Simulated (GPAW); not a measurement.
# Electron transmission: Li chain with a Pd atom on top of one atom

The transmission of a Li chain with a Pd atom on top of one atom, at zero bias (PBE in GPAW, DZP basis). The grey steps count the channels that the perfect lead has open at each energy, the most that could pass. The atoms stand where they were built, without relaxation. Both spins are treated alike.

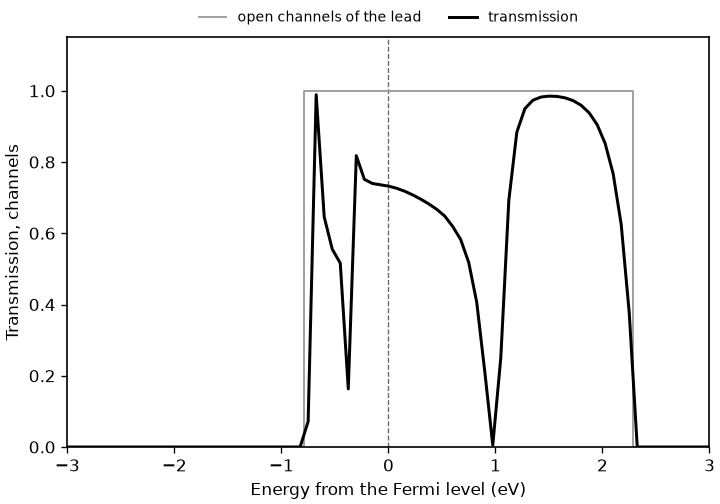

At the Fermi level the lead offers one channel for each spin, of which 0.732 gets through. That makes a conductance of 0.732 G₀ (G₀ = 2e²/h). From 1.4 to 1.8 eV over 95 % of what the lead offers passes. The leads are straight, evenly spaced chains, which a free chain of such atoms needn't be.

Values given without a source come from calculations.

The run (GPAW, transmission, PBE, LCAO, Li11Pd, 12 atoms, k-mesh 1×1×3, basis dzp, transverse mesh 1×1) took 30 s on 1 thread of Arm Neoverse V1, shared host.
